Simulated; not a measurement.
# 1 ML Cr on Rh(001), 2 substrate layers, relaxed: exchange against strain, a fit and a prediction

One exchange coupling of 1 ML Cr on Rh(001), 2 substrate layers, relaxed was computed for several values of in-plane strain. Fit a simple law to all rows but one, and predict the row left out.

Calculated with an electronic-structure code; PBE; plane-wave spin-polarised DFT, collinear, PAW, exchange couplings from one run's states; PAW set soft_1.

In doubt: couplings from runs with rigid moments are approximate, which bears on exchange couplings and what follows from them.

### Step 1. The starting structure

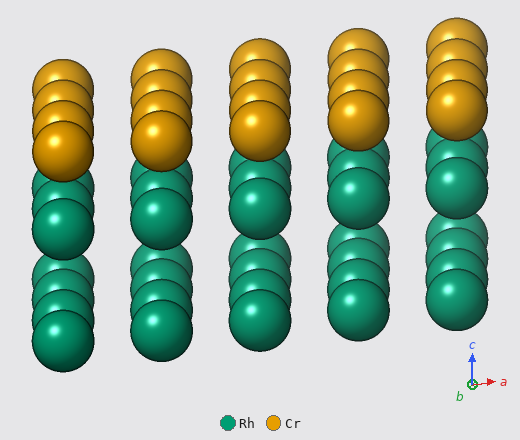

Start, viewed nearly edge on; rhodium teal, chromium orange. 2×3×1 cells are drawn. Some periodic images of atoms are drawn too.

The cell holds 6 atoms: 4 Rh and 2 Cr. Its edges and angles: a = 5.368 Å, b = 3.796 Å, c = 17.707 Å, α = 90.0°, β = 90.0°, γ = 45.0°. Relaxed from a cell built as: pseudomorphic film on a typed substrate lattice, hard-sphere layer spacings, unrelaxed, 14 A of vacuum. Vacuum lies along c.

### Step 2. The reference run

input.yaml

```yaml
crystal:
  lattice:
    - [5.36793, 0.0, 0.0]
    - [2.683965, 2.683965, 0.0]
    - [0.0, 0.0, 17.706982]
  atoms:
    - { symbol: Rh, position: [0.0, 0.0, 0.3946839] }
    - { symbol: Rh, position: [0.5, 0.0, 0.3946839] }
    - { symbol: Rh, position: [0.0, 0.5, 0.5057015] }
    - { symbol: Rh, position: [0.5, 0.5, 0.5057015] }
    - { symbol: Cr, position: [0.0, 0.0, 0.6021196], spin: 2.7 }
    - { symbol: Cr, position: [0.5, 0.0, 0.6021196], spin: -2.7 }
magnetization:
  spin_polarized: true
kpoints:
  mp_grid: { grid: [6, 12, 1] }
  band_path:
    path:
      - [0.0, 0.0, 0.0]
      - [-0.5, -0.5, 0.0]
      - [0.0, -0.5, 0.0]
      - [0.0, 0.0, 0.0]
    npoints: 11
hamiltonian:
  xc: pbe
  pseudopotentials: { kind: paw, paw: { folder: soft_1 } }
scf:
  occupations: { method: fermi_dirac, width: 0.1 }
  lower_state_search: "off"
output:
  write_bands: true
  eigenstates:
    nscf_kmesh: { grid: [11, 22, 1] }
    top_band: c96
    exchange_couplings: { magnetic: [{ species: Cr }], moments: rigid }
checkpoint:
  read: ground.run
```

On the command line:

```sh
$ dft run input.yaml --threads 4 --pin off --max-ram 8192MiB --backend cpu --events-out ev --progress --plain --runs-dir out
```

Numbers of over 12 decimals in the logs are rounded to 6 here.

The log of the run:

```text
[...]
k-point 0 ↑: bands = [... 44 lower, 3.3518, 3.6271, 3.7033, 3.8290, 3.8290, 3.9735, 4.5406, 5.0482, ... 9 higher]
  k-point 1 ↑: bands = [... 44 lower, 3.2890, 3.5227, 3.5986, 3.8139, 3.8672, 3.9604, 4.2402, 4.6211, ... 9 higher]
  k-point 2 ↑: bands = [... 44 lower, 2.9733, 3.1100, 3.2985, 3.5020, 3.7137, 3.7716, 3.9844, 4.3145, ... 9 higher]
  k-point 15 ↓: bands = [... 44 lower, 2.5829, 2.7773, 2.8099, 2.8866, 3.0851, 3.2815, 3.6592, 3.7677, ... 9 higher]
[key lines of the parts left out:]
SCF converged after 3 iterations
Magnetization: -0.0000 μB (48.0000 up, 48.0000 down)
Free energy (F): -32362.528220 eV
Fermi energy:    3.412367 eV
```

Elapsed: 3.7 min, on 4 threads of Arm Neoverse V1, shared host; peak memory 2 GiB.

The state is antiferromagnetic, the couplings are taken by the formula for rigid moments, and E = −Σ J_ij e_i·e_j over ordered pairs of unit vectors. The series follows the Cr–Cr pairs at 2.68 Å that are the strongest in this run. The other runs scale the plane of the sheet and the atoms with it by 1 + ε, without relaxing, and converge the same order anew.

### Step 3. The series

| strain ε (%) | J (meV) | mean-field temperature (K) | largest moment (μB) | cheapest rotation on the mesh | gap |
| --- | --- | --- | --- | --- | --- |
| -4 | -32.81 | 1012 | 2.33 | not negative | none |
| -2 | ? | ? | ? | ? | ? |
| -1 | -31.59 | 930 | 2.64 | not negative | none |
| 0 | -30.44 | 886 | 2.73 | not negative | none |
| +1 | -29.03 | 838 | 2.81 | not negative | none |
| +2 | -27.45 | 787 | 2.89 | not negative | none |
| +4 | -23.93 | 680 | 3.02 | not negative | none |

The cheapest rotation is the lowest energy of a small turn of the moments; a negative one marks a state that is not the lowest by its couplings. Wanted: J at strain ε = -2 %.

### Step 4. The fit

J is a net of several terms, and no law is assured; as a first guess try a power of the distance, |J| ∝ d^(−n), a straight line of ln|J| against ln(1 + ε): ln|J| = a + b ln(1 + ε), with n = −b.

| x = ln(1 + ε) | y = ln\|J\| | x − x̄ | y − ȳ | fit |
| --- | --- | --- | --- | --- |
| -0.04082 | 3.491 | -0.0438 | 0.122 | 3.540 |
| -0.01005 | 3.453 | -0.0131 | 0.0836 | 3.420 |
| 0 | 3.416 | -0.00302 | 0.0466 | 3.381 |
| 0.009950 | 3.368 | 0.00693 | -8.6e-4 | 3.342 |
| 0.01980 | 3.312 | 0.0168 | -0.0568 | 3.304 |
| 0.03922 | 3.175 | 0.0362 | -0.194 | 3.228 |

With x̄ = 0.003017 and ȳ = 3.369, least squares gives b = Σ(x − x̄)(y − ȳ)/Σ(x − x̄)² = -3.887 and a = ȳ − b x̄ = 3.381. At x = -0.02020 the line gives y = 3.459, so J = -31.8 meV.

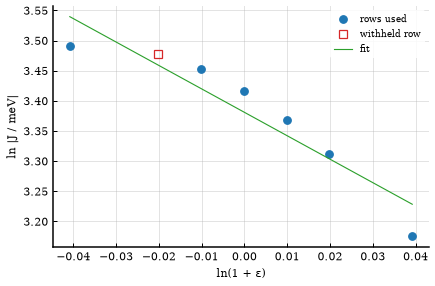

The straight-line fit, with the withheld run beside it.

### Step 5. What came out

```yaml
j_predicted_by_the_fit: -31.8 meV
j_of_the_withheld_run: -32.4 meV
mean_field_temperature_of_the_withheld_run: 967 K
largest_moment_of_the_withheld_run: 2.55 μB
its_cheapest_rotation_and_gap: not negative, none
```

What this shows: The fit predicts -31.8 meV, and the withheld run gave -32.4 meV: a miss of 1.9 %. The line holds the rows used within 6 % of J. No exponent is read from so poor a fit. In 7 of the 7 runs the program gave no Tyablikov temperature (low dimensional). At constrained moments the reference run gives -24.1 meV for these pairs.

**Limits.** Computed site moments are counted inside spheres whose size follows the cell. Couplings at rigid moments can miss size and sign. Atoms were strained with the cell and not relaxed. Temperatures are mean-field values for classical spins, which lie above the model's own transition. Against total energies, these couplings put the other orders at 63 meV («antiferro q=(0,1/2,0) +−», self-consistent 45) and 256 meV («ferro +», self-consistent 206) a magnetic atom above «antiferro q=(1/2,1/2,0) +−» (free energies at a smearing of 0.1 eV; pairs out to 8.1 Å, the last 1 Å of which moves the sums by up to 10 meV; q in fractions of the reciprocal vectors of the smallest cell). The program's own search for lower states was off in the run that this rests on.

[Logs and program files are shortened in this print: banners, set-up blocks, solver, clock and traceback lines can be left out without a mark of their own.]

[Logs are printed without paths, hosts, clocks, repeated set-up lines and the standing remarks that a program may print on its own settings, such as how far it seeks lower states.]

[Hosts, paths, dates, database ids (printed as entryN), source tags and the programs' standing remarks are cut or masked in the printed files.]

[Where a cell is said to come from a database of computed structures, the database is the Materials Project.]
